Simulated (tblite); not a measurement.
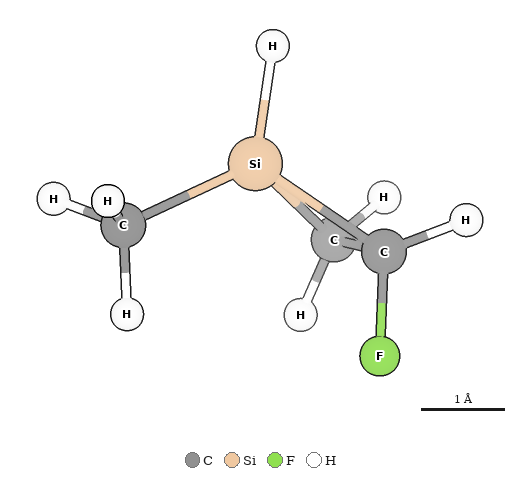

Fig. 1: The structure as given in the input (ball-and-stick view, seen at a tilt).

## C₃H₇FSi: molecular dynamics (part 1 of 2)

- system: C₃H₇FSi, SMILES C[Si@@H]1C[C@@H]1F
- method: GFN2-xTB Langevin dynamics, gas phase (tblite 0.8.0)

It belongs to a series of runs on one base structure; here: constitutional isomer.

### Input file
```
{"job": {"kind": "md", "xc": "GFN2-xTB", "basis": "xTB", "temperature": 200, "steps": 2000, "every": 50}, "charge": 0, "multiplicity": 1}
C      1.523024     0.099817    -1.113716
Si     0.542023    -0.398502     0.418921
C     -1.321311    -0.653402     0.251451
C     -0.943217     0.675762     0.915079
F     -1.261304     1.798263     0.182746
H      0.913622     0.709804    -1.774557
H      2.402146     0.677657    -0.843575
H      1.859056    -0.771513    -1.668682
H      1.218195    -1.081284     1.510116
H     -1.789778    -0.546422    -0.717447
H     -1.865016    -1.345653     0.878191
H     -1.276241     0.834787     1.935447
```

The first line tells a small driver script what to run in tblite; the rest is the geometry in Å.

Launched with:
```bash
OMP_NUM_THREADS=1 python <driver script> task.json out
```

### Log
```
t/fs     T/K      E/eV
    0.0   174.3   -445.83357
   25.0   146.5   -445.64815
   50.0   191.7   -445.58893
   75.0   188.3   -445.51678
  100.0   100.5   -445.42711
  125.0   248.2   -445.47899
  150.0   220.7   -445.50046
  175.0   352.8   -445.47579
  200.0   284.6   -445.49310
  225.0   246.2   -445.47932
  250.0   328.2   -445.55544
  275.0   165.3   -445.25621
  300.0   464.3   -445.41683
  325.0   262.9   -445.06417
  350.0   518.5   -445.51306
  375.0   291.0   -445.22502
  400.0   361.8   -445.42730
  425.0   252.8   -445.29504
  450.0   373.4   -445.40565
  475.0   346.8   -445.28926
  500.0   451.4   -445.45328
  525.0   382.4   -445.30017
  550.0   301.3   -445.14514
  575.0   369.8   -445.21594
  600.0   363.7   -445.26450
  625.0   286.1   -445.39993
  650.0   196.9   -445.33786
  675.0   377.1   -445.53922
  700.0   341.3   -445.36188
  725.0   330.2   -445.46867
  750.0   293.5   -445.48524
  775.0   263.7   -445.49028
  800.0   220.9   -445.54795
  825.0   227.3   -445.54393
  850.0   255.2   -445.57327
  875.0   218.0   -445.51137
  900.0   232.5   -445.52054
  925.0   330.4   -445.46071
  950.0   288.2   -445.53311
  975.0   229.5   -445.53057
 1000.0   132.6   -445.48174
```

### Trajectory as extended XYZ (Å, eV, eV/Å), 41 frames, from step=0 to step=40
```
12
Properties=species:S:1:pos:R:3:forces:R:3 step=0 time_fs=0.0 energy=-445.83357 temperature=174.3
C     1.5230    0.0998   -1.1137    0.0014  -0.0008   0.0060
Si    0.5420   -0.3985    0.4189   -0.0011   0.0049  -0.0066
C    -1.3213   -0.6534    0.2515   -0.0011  -0.0023  -0.0018
C    -0.9432    0.6758    0.9151   -0.0025  -0.0014   0.0027
F    -1.2613    1.7983    0.1827    0.0010  -0.0027  -0.0008
H     0.9136    0.7098   -1.7746   -0.0022  -0.0025  -0.0051
H     2.4021    0.6777   -0.8436    0.0062   0.0045   0.0059
H     1.8591   -0.7715   -1.6687   -0.0063  -0.0017  -0.0013
H     1.2182   -1.0813    1.5101    0.0054  -0.0016   0.0010
H    -1.7898   -0.5464   -0.7174   -0.0005   0.0007  -0.0016
H    -1.8650   -1.3457    0.8782   -0.0021  -0.0004   0.0001
H    -1.2762    0.8348    1.9354    0.0020   0.0033   0.0016
12
Properties=species:S:1:pos:R:3:forces:R:3 step=1 time_fs=25.0 energy=-445.64815 temperature=146.5
C     1.5488    0.0835   -1.1244   -0.9720  -1.6589   0.2064
Si    0.5294   -0.3750    0.4114    0.1977  -0.4099   0.2130
C    -1.3263   -0.6082    0.2021   -0.5898  -0.8879  -0.4655
C    -0.9780    0.6492    0.9874    0.1553   0.0977  -0.9054
F    -1.2291    1.7878    0.2034   -0.0381  -0.2981   0.9066
H     0.9635    0.5503   -1.8876   -0.3620   0.1583  -0.3694
H     2.3345    0.7160   -0.8783    1.3891   1.0027   0.3797
H     1.9553   -0.8665   -1.5080   -0.0716   0.4873  -0.0292
H     1.2258   -1.2571    1.3854   -0.3039   0.4207  -0.2514
H    -1.7831   -0.4298   -0.7742    0.2330   0.1751   0.1959
H    -1.9197   -1.4011    0.6757    0.3866   0.4452   0.1634
H    -1.3688    0.7106    1.9928   -0.0242   0.4678  -0.0441
12
Properties=species:S:1:pos:R:3:forces:R:3 step=2 time_fs=50.0 energy=-445.58893 temperature=191.7
C     1.5310   -0.0848   -1.1613    1.2249   0.5662   0.6995
Si    0.5244   -0.3322    0.4493    1.0675  -0.9973  -0.4531
C    -1.3129   -0.6374    0.0960    0.3311  -0.1880   0.4922
C    -0.9934    0.6447    0.8835   -0.5920   0.2184   0.7684
F    -1.2092    1.8873    0.3243   -0.3383  -0.3977   0.0477
H     0.9092    0.2983   -1.9360   -0.5489   0.1951  -0.4993
H     2.4102    0.6287   -1.1142   -0.9749  -0.8119   0.3041
H     1.9297   -1.0432   -1.4870   -0.0303   0.0374   0.0493
H     1.0647   -1.1558    1.5506   -0.0230   0.3057  -0.2962
H    -1.6548   -0.5547   -0.9012   -0.2155   0.4889  -0.8239
H    -1.8994   -1.4164    0.5686    0.0279   0.2914   0.3901
H    -1.3490    0.6277    1.9335    0.0716   0.2917  -0.6788
12
Properties=species:S:1:pos:R:3:forces:R:3 step=3 time_fs=75.0 energy=-445.51678 temperature=188.3
C     1.5670   -0.2865   -1.1285    1.2374   1.1967  -0.4212
Si    0.5656   -0.3500    0.4225   -1.0912   0.2151   0.2803
C    -1.2588   -0.5635    0.0237   -1.7891  -0.3785  -0.1105
C    -0.9975    0.6910    0.8678    0.2238  -0.0221   0.3700
F    -1.3386    1.9640    0.4037    0.1263  -0.7945  -0.0782
H     1.0242    0.0919   -1.9765   -0.3838  -0.1113  -0.3071
H     2.3783    0.4721   -1.0001   -0.2304  -0.8730  -0.0972
H     1.9786   -1.2614   -1.3725    0.1370   0.1865  -0.0044
H     1.3148   -0.8875    1.5192    0.0757  -0.2579   0.4908
H    -1.6301   -0.3260   -0.9807    0.5110  -0.0320   0.1321
H    -2.0147   -1.2966    0.4214    0.9400   0.6768  -0.0179
H    -1.3959    0.6042    1.8867    0.2433   0.1942  -0.2367
12
Properties=species:S:1:pos:R:3:forces:R:3 step=4 time_fs=100.0 energy=-445.42711 temperature=100.5
C     1.6537   -0.3348   -1.1642   -2.7062  -1.5812  -0.4731
Si    0.5462   -0.3570    0.4115    0.1815   0.0639  -0.8654
C    -1.2880   -0.4831    0.0406   -1.1962   0.4514  -1.6694
C    -0.9318    0.7543    0.8715    0.1819  -1.5809   0.3350
F    -1.3851    1.9248    0.4354   -0.1609   1.4448  -0.6988
H     1.1135    0.0363   -2.0586    0.1497  -0.0315   0.6554
H     2.5037    0.2133   -1.0484    2.2116   1.3209   0.3360
H     1.9039   -1.3779   -1.4141    0.0788   0.3759   0.2261
H     0.9743   -1.0026    1.6343    0.2469  -0.1327   0.0654
H    -1.6019   -0.1635   -1.0146    0.6529  -0.4144   1.3034
H    -2.0857   -1.1443    0.3765    0.4210  -0.0121   0.2941
H    -1.2295    0.6432    1.9014   -0.0610   0.0958   0.4913
12
Properties=species:S:1:pos:R:3:forces:R:3 step=5 time_fs=125.0 energy=-445.47899 temperature=248.2
C     1.6632   -0.3703   -1.1495   -0.5043  -0.2094  -0.0856
Si    0.5302   -0.3801    0.3425   -0.6132  -0.4669   1.1358
C    -1.3374   -0.4950    0.0847    0.0281   1.0027   0.7775
C    -0.9480    0.7680    0.9521    0.4674  -0.9270  -1.0942
F    -1.3391    1.9885    0.4267    0.3358  -0.2797  -0.2396
H     1.1621    0.1077   -1.9904    0.3868  -0.0545  -0.0258
H     2.5607    0.1514   -0.8694    0.3835   0.0876  -0.3456
H     1.8859   -1.4202   -1.3961    0.0570   0.5784  -0.0495
H     1.2322   -1.2709    1.3812   -0.6952   0.7435  -0.4697
H    -1.7789   -0.1405   -0.8231    0.1020   0.0469  -0.6883
H    -2.0294   -1.2011    0.5085    0.0735  -0.2041   0.4165
H    -1.2594    0.8084    1.9713   -0.0214  -0.3176   0.6683
12
Properties=species:S:1:pos:R:3:forces:R:3 step=6 time_fs=150.0 energy=-445.50046 temperature=220.7
C     1.6700   -0.3072   -1.1870    1.0539   0.1418   1.9989
Si    0.4737   -0.3760    0.3118    0.6224  -0.6473  -0.1757
C    -1.4159   -0.5096    0.1689    0.6101  -0.4336   1.7617
C    -0.9010    0.7425    0.9185   -0.0140  -0.5547   0.4492
F    -1.2475    1.9494    0.4411   -0.3338   0.8807  -0.5252
H     1.2412    0.3124   -1.9416    0.2128   0.3469  -0.5024
H     2.6743    0.0966   -0.7671   -1.6251  -0.4373  -1.0390
H     1.8653   -1.3109   -1.5531   -0.0581   0.1458  -0.0975
H     1.0205   -0.9513    1.5427    0.0988  -0.1500  -0.1600
H    -1.7898   -0.3491   -0.7888   -0.6274   0.5377  -1.3164
H    -2.0662   -1.2040    0.7136    0.3779   0.2924  -0.0681
H    -1.0056    0.7691    2.0112   -0.3175  -0.1225  -0.3255
12
Properties=species:S:1:pos:R:3:forces:R:3 step=7 time_fs=175.0 energy=-445.47579 temperature=352.8
C     1.6077   -0.1790   -1.1920   -0.8646  -0.3776   0.4164
Si    0.5039   -0.4454    0.3097   -0.4313   0.6549   0.4076
C    -1.3681   -0.4949    0.2321   -0.6936  -0.9587  -1.4851
C    -0.9361    0.7289    0.9486    0.8339   1.0952   1.5356
F    -1.2412    1.9752    0.3936    0.2078  -0.7993   0.2862
H     1.1365    0.5614   -1.8378    0.6870  -0.0503  -0.0283
H     2.5987    0.0277   -0.8211    0.1447   0.4780  -0.4229
H     1.6318   -1.1492   -1.6769    0.1542   0.1054  -0.4023
H     1.1277   -1.3267    1.2718    0.0015  -0.0434   0.3186
H    -1.8965   -0.4365   -0.7458    0.3417   0.2880   0.8928
H    -1.8427   -1.1994    0.8735   -0.5309  -0.4447   0.2426
H    -1.1462    0.7754    2.0835    0.1496   0.0527  -1.7612
12
Properties=species:S:1:pos:R:3:forces:R:3 step=8 time_fs=200.0 energy=-445.49310 temperature=284.6
C     1.5196    0.0021   -1.2625   -3.3772  -0.4141   0.3188
Si    0.4897   -0.4758    0.3033    0.3352  -0.5294  -0.1677
C    -1.4255   -0.5445    0.2834    1.0171   1.5682  -2.0723
C    -0.8143    0.6748    0.9966   -0.8911   0.9388  -0.8538
F    -1.1824    1.9190    0.3983    0.4943  -1.0455   0.4298
H     1.0290    0.9038   -1.6933    0.6330  -0.7865   0.0101
H     2.4808    0.1693   -0.9646    2.3506   0.6492   0.4537
H     1.4837   -0.8651   -1.9171    0.0274   0.3538  -0.3082
H     1.0854   -1.3586    1.3519   -0.1561   0.4166  -0.4567
H    -1.8666   -0.1865   -0.7007    0.3029  -0.7434   1.2740
H    -2.0194   -1.2247    0.8156   -0.6452  -0.5205   0.5059
H    -1.0269    0.7714    2.0300   -0.0908   0.1128   0.8665
12
Properties=species:S:1:pos:R:3:forces:R:3 step=9 time_fs=225.0 energy=-445.47932 temperature=246.2
C     1.3600    0.1748   -1.2825    0.2015  -0.3379   1.5174
Si    0.4806   -0.5354    0.2770    0.5768   0.4452  -0.6635
C    -1.4049   -0.5395    0.3223    0.8859  -0.8188   0.4336
C    -0.7822    0.6575    1.0295    0.1270   0.2032  -2.6870
F    -1.0977    1.8670    0.3957    0.1988  -0.4119   0.4205
H     0.7719    1.0542   -1.5091    0.3137   0.1120  -0.5008
H     2.3857    0.4585   -0.9296   -0.9034  -0.1651  -0.7629
H     1.3942   -0.5420   -2.0989    0.1275   0.3501   0.0521
H     1.3475   -1.1387    1.2577   -0.0066  -0.3096   0.2053
H    -1.8535   -0.2608   -0.5837   -0.7976   0.0123  -0.9384
H    -1.9155   -1.2955    0.9071   -0.2093   0.3471  -0.0773
H    -1.0250    0.6825    2.0086   -0.5143   0.5732   3.0010
12
Properties=species:S:1:pos:R:3:forces:R:3 step=10 time_fs=250.0 energy=-445.55544 temperature=328.2
C     1.2750    0.3446   -1.2845    1.4463  -1.6184   1.0369
Si    0.4890   -0.4883    0.2222   -0.1256   0.3949  -0.0620
C    -1.3819   -0.6620    0.4016    0.5899   0.2514   1.0758
C    -0.8225    0.6154    1.0349    0.9531  -0.5659   1.0615
F    -1.0329    1.8007    0.4167   -0.4904   0.4976  -0.3306
H     0.7486    1.2119   -1.5290   -0.5537   1.1487  -0.5527
H     2.3515    0.5633   -1.0700   -0.9522  -0.0162  -0.2564
H     1.2489   -0.4076   -2.0584    0.0746   0.2147  -0.5480
H     1.1496   -1.4753    1.0042    0.4850  -0.3666   0.3922
H    -1.9726   -0.4451   -0.4352   -1.0492  -0.1154  -0.7610
H    -1.7689   -1.3378    1.1717   -0.0908   0.2080  -0.6972
H    -0.8824    0.7552    2.1202   -0.2871  -0.0328  -0.3586
12
Properties=species:S:1:pos:R:3:forces:R:3 step=11 time_fs=275.0 energy=-445.25621 temperature=165.3
C     1.1997    0.4613   -1.3397   -0.6604  -0.6854   0.7255
Si    0.5387   -0.4651    0.2013   -0.8229   0.2056   0.3279
C    -1.3553   -0.7487    0.4204   -0.4055   3.0012  -1.1043
C    -0.8155    0.5835    1.1384    0.1385  -1.0076   0.1077
F    -1.0643    1.7210    0.3997   -0.3686   0.1594   0.0912
H     0.5735    1.3523   -1.3869    0.1534  -0.2272  -0.7299
H     2.1789    0.7762   -1.0430    0.6367   0.2202  -0.2592
H     1.2560   -0.1599   -2.2522   -0.2149   0.7100   0.5109
H     1.5959   -1.1592    0.9550   -0.4027  -0.0475  -0.0688
H    -2.2116   -0.4704   -0.3371    1.8317  -0.8300   1.2051
H    -1.6869   -1.3966    1.1734   -0.3855  -0.9991   0.5578
H    -1.1133    0.8155    2.2136    0.5003  -0.4996  -1.3639
12
Properties=species:S:1:pos:R:3:forces:R:3 step=12 time_fs=300.0 energy=-445.41683 temperature=464.3
C     1.0623    0.5662   -1.3492    0.5155   0.1562   0.6938
Si    0.5943   -0.4184    0.2121    1.0138   0.0219  -0.3004
C    -1.2299   -0.7874    0.4192    0.2826   0.4651  -0.0738
C    -0.7218    0.5502    1.0920   -0.7999  -0.6574  -0.5890
F    -1.2114    1.6356    0.4296   -0.2352   0.6878   0.0776
H     0.3012    1.3936   -1.4043    0.9790  -0.9197  -0.5120
H     2.0943    0.9813   -1.2313   -0.9618  -0.0774  -0.1031
H     1.1219   -0.1191   -2.1943   -0.3791   0.5120  -0.1707
H     1.4467   -1.0596    1.1884    0.3110  -0.1579  -0.0846
H    -1.7822   -0.7077   -0.5482    0.0163   0.0615   1.4210
H    -1.5317   -1.5340    1.1418   -0.2941   0.0459  -0.4230
H    -0.7707    0.7021    2.1588   -0.4482  -0.1380   0.0642
12
Properties=species:S:1:pos:R:3:forces:R:3 step=13 time_fs=325.0 energy=-445.06417 temperature=262.9
C     1.0425    0.5487   -1.4036    0.7119  -0.4428   0.9401
Si    0.6991   -0.3573    0.2332    0.0029   0.4367   0.3196
C    -1.1647   -0.7961    0.4436    3.0697  -2.7489   2.5600
C    -0.8454    0.4776    1.0673    0.8543   1.7383   0.3593
F    -1.3355    1.6552    0.4761    0.1337  -0.8516   0.2022
H     0.2356    1.1909   -1.6420   -0.4834   0.7533  -0.1819
H     2.0102    1.0344   -1.5018   -0.2149   0.2669   0.3746
H     1.0728   -0.2232   -2.1158   -0.0616  -0.9260  -1.2456
H     1.7906   -1.2114    0.7893   -0.6673   0.5446  -0.0366
H    -1.6170   -0.8531   -0.4237   -2.7291  -0.2112  -3.6568
H    -1.2321   -1.7041    1.0959   -0.6362   1.1731  -0.4332
H    -1.0566    0.5311    2.1089    0.0199   0.2676   0.7982
12
Properties=species:S:1:pos:R:3:forces:R:3 step=14 time_fs=350.0 energy=-445.51306 temperature=518.5
C     1.0602    0.4465   -1.4837   -0.4229  -0.5415   0.4243
Si    0.6884   -0.2221    0.2854    1.2637  -0.9333  -0.7809
C    -1.0775   -0.9211    0.3875    0.0690   0.5523  -1.0070
C    -0.8474    0.4292    1.0750   -0.8939   1.1653  -0.4756
F    -1.3807    1.6064    0.4832   -0.0445  -0.9910   0.1730
H     0.2515    1.1072   -1.7692    0.0004   0.1948  -0.0300
H     1.9581    0.9976   -1.3608    0.7202   0.7602  -0.1805
H     1.2303   -0.2307   -2.3297   -0.1896  -0.1829   0.6271
H     1.8368   -0.5972    1.1654   -0.5882   0.0753  -0.4119
H    -1.6699   -0.8242   -0.5382    0.2341  -0.3838   0.6072
H    -1.3526   -1.7390    1.0331   -0.2021   0.1130  -0.0516
H    -1.1631    0.4509    2.0814    0.0537   0.1717   1.1059
12
Properties=species:S:1:pos:R:3:forces:R:3 step=15 time_fs=375.0 energy=-445.22502 temperature=291.0
C     1.1132    0.3938   -1.4885   -0.6146  -1.3474  -0.8650
Si    0.7278   -0.1468    0.2785    0.0465   0.0296  -0.2278
C    -0.9627   -0.9175    0.3697   -3.0881   1.6385  -2.0087
C    -0.8846    0.4456    1.0875   -0.0235   0.6069   0.0266
F    -1.4950    1.5522    0.4973    0.0365  -0.4635  -0.0722
H     0.1963    0.8949   -1.8510    0.7883   0.1934   0.0585
H     2.0373    0.9465   -1.6563   -0.4533   0.0354   0.0691
H     1.1523   -0.5628   -2.1191    0.2008   1.2140   0.7653
H     1.6078   -0.8322    1.1665    0.5805  -0.1599   0.3432
H    -1.8268   -0.8481   -0.4566    2.1223  -0.4187   1.3498
H    -1.2883   -1.5686    1.1176   -0.0743  -1.4804   0.6010
H    -1.2391    0.4347    2.1188    0.4790   0.1520  -0.0399
12
Properties=species:S:1:pos:R:3:forces:R:3 step=16 time_fs=400.0 energy=-445.42730 temperature=361.8
C     1.1213    0.3689   -1.4859    1.2606  -0.1762  -0.4108
Si    0.7563   -0.2012    0.2644   -1.2640   0.2887  -0.2455
C    -1.0188   -0.8428    0.4017   -1.0574  -0.2285   0.7183
C    -0.8586    0.5278    1.0881    1.7420  -0.2579   0.4744
F    -1.5815    1.5053    0.5078   -0.4407   0.8752  -0.3307
H     0.3141    0.9415   -1.8987   -0.1018   0.4698  -0.0908
H     2.0822    0.9333   -1.4817   -0.8758  -0.0374  -0.1050
H     1.3063   -0.4486   -2.1923   -0.1374  -0.0243   0.3009
H     1.9313   -0.5866    0.9619    0.4225  -0.2804   0.5981
H    -1.5646   -0.6896   -0.5640    0.2905  -0.3289   1.0012
H    -1.5079   -1.6182    1.0499    0.7239   0.5114  -0.8678
H    -0.7890    0.7550    2.1893   -0.5623  -0.8116  -1.0423
12
Properties=species:S:1:pos:R:3:forces:R:3 step=17 time_fs=425.0 energy=-445.29504 temperature=252.8
C     1.1884    0.4229   -1.4869    0.2238   0.2262   0.9462
Si    0.7535   -0.2846    0.2085   -1.5891   0.5557   0.5295
C    -1.0714   -0.8670    0.5119    3.0904   0.7723   3.3214
C    -0.8034    0.5984    0.9891    0.6006  -1.1155   0.1256
F    -1.6296    1.5669    0.5273   -0.1990   0.4087  -0.7391
H     0.3942    1.1194   -1.7440    0.4359   0.2696  -0.0852
H     2.1920    0.8491   -1.4228   -0.4206   0.4130  -0.1540
H     1.2348   -0.3099   -2.2401   -0.0139  -0.9501  -0.8837
H     1.6183   -0.4943    1.3694    0.1702  -0.1313  -0.3677
H    -1.6672   -1.1519   -0.2504   -1.8433  -0.1108  -2.1341
H    -1.1662   -1.5605    1.3596   -0.1245   0.2617  -0.3372
H    -0.7060    0.8018    2.0658   -0.3305  -0.5993  -0.2217
12
Properties=species:S:1:pos:R:3:forces:R:3 step=18 time_fs=450.0 energy=-445.40565 temperature=373.4
C     1.2335    0.3965   -1.5115   -1.2966  -1.0761  -0.1482
Si    0.6704   -0.2753    0.1637   -0.1047  -0.0192   0.2088
C    -1.0650   -0.8619    0.6115    0.1620   0.9559  -0.9628
C    -0.7538    0.6108    1.1397   -0.9397  -0.7657  -2.2316
F    -1.5689    1.6034    0.4962    1.0107  -0.9714   0.4968
H     0.5839    1.1782   -1.8669    0.2220   0.4422  -0.0606
H     2.2616    0.6216   -1.4936    0.9352   0.7812   0.0397
H     1.1471   -0.4143   -2.2374   -0.0979  -0.0310  -0.0373
H     1.7901   -1.1107    0.6234   -0.1614   0.2503   0.3995
H    -1.7891   -0.9942   -0.2017    0.1341   0.6137   0.2971
H    -1.2579   -1.6479    1.2954    0.0525  -0.2348   0.8928
H    -0.8638    0.7887    2.1700    0.0839   0.0549   1.1057
12
Properties=species:S:1:pos:R:3:forces:R:3 step=19 time_fs=475.0 energy=-445.28926 temperature=346.8
C     1.1471    0.4160   -1.5576   -0.5924  -0.6822  -0.0546
Si    0.6195   -0.2591    0.1386    0.2294  -0.6017  -0.4072
C    -1.1503   -0.7485    0.5802   -2.5140  -2.4674  -1.8796
C    -0.7382    0.5037    1.1715    0.6415   1.3819   0.7771
F    -1.3580    1.5096    0.5321   -0.8583   1.7853  -0.2129
H     0.6342    1.3433   -1.7633   -0.1475   0.1394  -0.1213
H     2.1789    0.6247   -1.4250    0.9499   0.2882  -0.2052
H     1.0428   -0.2570   -2.4378   -0.0758   0.3528   0.8410
H     1.5120   -0.7502    1.1730    0.3636  -0.2836  -0.2227
H    -2.0523   -0.5838   -0.1681    1.9024  -0.4672   1.2635
H    -1.3978   -1.6078    1.2186    0.2367   0.4257  -0.2291
H    -0.7336    0.6688    2.2312   -0.1355   0.1288   0.4511
12
Properties=species:S:1:pos:R:3:forces:R:3 step=20 time_fs=500.0 energy=-445.45328 temperature=451.4
C     1.1320    0.4942   -1.4388    1.0053   0.5039  -0.4060
Si    0.6162   -0.3575    0.1807    2.1585   0.7279  -0.4467
C    -1.1196   -0.8348    0.4902   -1.6326  -1.0062   0.3800
C    -0.8153    0.5015    1.0942    0.7867   1.3003   1.1199
F    -1.3183    1.6674    0.5186   -0.1667  -0.6193  -0.0684
H     0.5084    1.3545   -1.6221   -0.2322   0.3054   0.0397
H     2.2136    0.8929   -1.5349   -1.6541  -0.9617   0.4204
H     0.9298   -0.1792   -2.2669    0.3140  -0.0377  -0.1210
H     1.8450   -0.9222    0.7462   -0.4338  -0.1152   0.2816
H    -1.8964   -0.8021   -0.2242   -0.5495   0.0038  -1.1283
H    -1.4193   -1.5955    1.2055    0.3067  -0.0014   0.1647
H    -0.9425    0.6253    2.1748    0.0976  -0.0998  -0.2359
```

Run time: the tblite run behind this (12 atoms in its input) took 28 s on one thread (processor not recorded).
